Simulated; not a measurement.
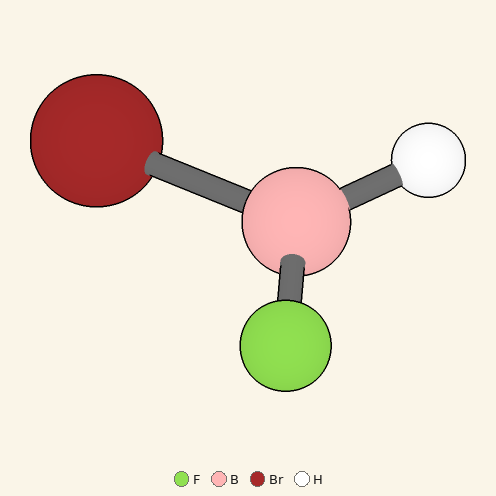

Starting geometry of the run.

Input:

```yaml
crystal:
  periodic: [false, false, false]
  atoms:
    - {symbol: F, position_ang: [1.121629, -0.276785, -0.774255]}
    - {symbol: B, position_ang: [0.103177, -0.153364, 0.038134]}
    - {symbol: Br, position_ang: [-1.091989, 1.312165, -0.194371]}
    - {symbol: H, position_ang: [-0.077317, -0.942317, 0.910191]}
basis:
  gaussian: {orbitals: def2-SVP}
hamiltonian: {xc: {name: revPBE}}
md: {timestep: 2 fs, n_steps: 20, ensemble: nve, temperature: 700, initial_velocities: maxwell_boltzmann, seed: 293}
```

Command:

```sh
dft run in.yaml --threads 2 --pin off --events-out ev --progress --plain --max-ram 32768MiB --backend cpu
```

Result (its end):

```
mean field -73439.68795290 eV, -2698.8587530607 hartree, gradient 6.8e-5 eV, S^2 0.000000; 1 other end points of the search recorded, 0 dependent functions left out
the calculation of the forces begins
reference -73439.68798386 eV, -2698.8587541986 hartree; 25, 25 occupied and 40, 40 virtual orbitals, 705 factors
md step    19: t =    38.00 fs  T =   475.5 K  F+E_penalty+E_count = -73439.68795290 eV  E_kin = 0.122915 eV  conserved = -73439.56503824 eV  (25 SCF iters)
these checks for a lower state are left out or cut short: starts, cluster_reference, orbital_swaps, neighbouring_geometries, increment
705 factors; their error is unknown
mean field -73439.66536412 eV, -2698.8579229384 hartree, gradient 7.2e-5 eV, S^2 0.000000; 0 other end points of the search recorded, 0 dependent functions left out
the calculation of the forces begins
reference -73439.66539531 eV, -2698.8579240845 hartree; 25, 25 occupied and 40, 40 virtual orbitals, 705 factors
705 factors; their error is unknown
mean field -73439.66536412 eV, -2698.8579229384 hartree, gradient 7.2e-5 eV, S^2 0.000000; 1 other end points of the search recorded, 0 dependent functions left out
the calculation of the forces begins
reference -73439.66539531 eV, -2698.8579240845 hartree; 25, 25 occupied and 40, 40 virtual orbitals, 705 factors
md step    20: t =    40.00 fs  T =   421.2 K  F+E_penalty+E_count = -73439.66536412 eV  E_kin = 0.108887 eV  conserved = -73439.55647729 eV  (25 SCF iters)
Total energy: -73439.66539531 eV, -2698.8579240845 hartree
Atom 0 at     1.117943    -0.270011    -0.772333 Å, force     0.180326     0.103805    -0.368533 eV/Å
Atom 1 at     0.078909    -0.140857     0.042228 Å, force     0.833374    -1.600744     1.037492 eV/Å
Atom 2 at    -1.089341     1.310055    -0.195873 Å, force    -0.593320     0.495511     0.025001 eV/Å
Atom 3 at     0.042514    -1.036889     0.949153 Å, force    -0.420380     1.001428    -0.693960 eV/Å
Dipole moment:    -0.063561    -0.007091     0.054349 e Å
```

Self-consistency was reached.

Timing: the run behind this (4 atoms in its input) took 26 s of wall time on 2 threads (processor not recorded). The program was a development build.
